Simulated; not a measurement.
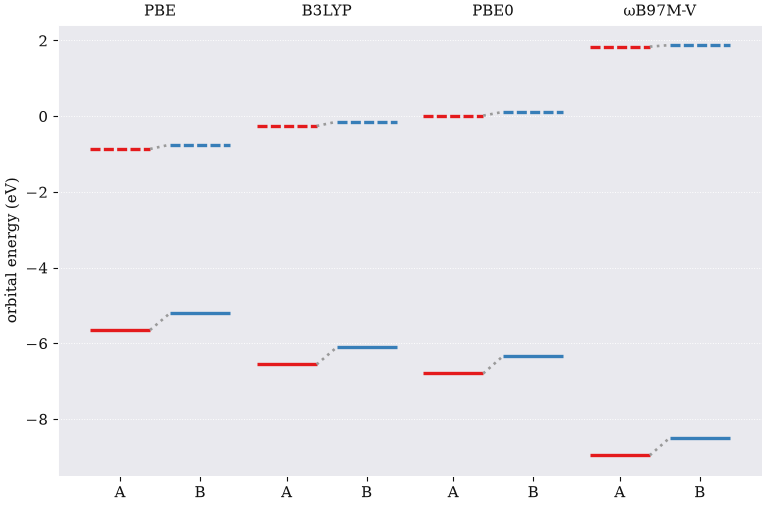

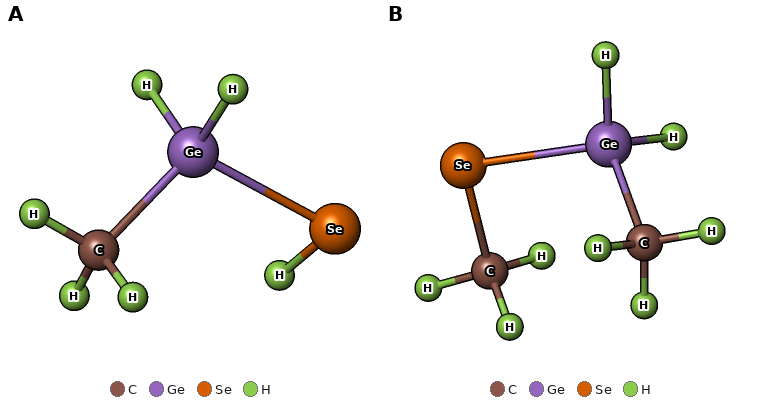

One change: A, CH₆GeSe (SMILES [CH3][GeH2][SeH]), becomes B, C₂H₈GeSe (SMILES [CH3][GeH2][Se]C). H on Se is replaced by CH₃. HOMO (solid) and LUMO (dashed) computed in def2-TZVPP at PBE0-D4/def2-TZVP geometries, both minima by their frequencies, gas phase. Empty levels above zero depend strongly on the basis.

### What does the change do to HOMO and LUMO?

PBE: the HOMO rises by 0.45 eV, the LUMO rises by 0.11 eV, and the separation goes from 4.78 to 4.45 eV. B3LYP: the HOMO rises by 0.45 eV, the LUMO rises by 0.11 eV, and the separation goes from 6.30 to 5.96 eV. PBE0: the HOMO rises by 0.46 eV, the LUMO rises by 0.10 eV, and the separation goes from 6.81 to 6.45 eV. ωB97M-V: the HOMO rises by 0.46 eV, the LUMO rises by 0.04 eV, and the separation goes from 10.80 to 10.37 eV.

### Do the functionals agree on the effect?

They agree on the direction for both levels; the HOMO shift lies between 0.45 and 0.46 eV and the LUMO shift between 0.04 and 0.11 eV, while the separations themselves differ by up to 6.0 eV between functionals.

Caveats: one conformer of each flexible molecule.
